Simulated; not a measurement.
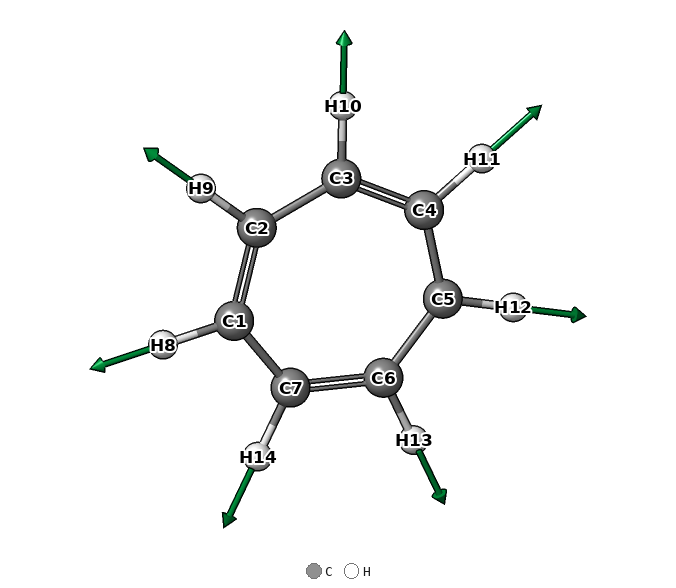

The arrows show one normal mode. State: charge +1, singlet. Harmonic vibrations computed with RKS PBE0-D4/def2-TZVP at a stationary point of the same level.

What kind of motion is it?

Mostly in-phase stretching of 7 C–H bonds.

Estimate its harmonic wavenumber.

3209 cm⁻¹; it is mode 36 of 36 counted from the lowest.

Cost: a run of the PBE0-D4/def2-TZVP vibrational analysis behind this (14 atoms in its input) took 5.2 min of wall time on 4 threads of Arm Neoverse V2. The host was shared with other jobs. The program was a development build.
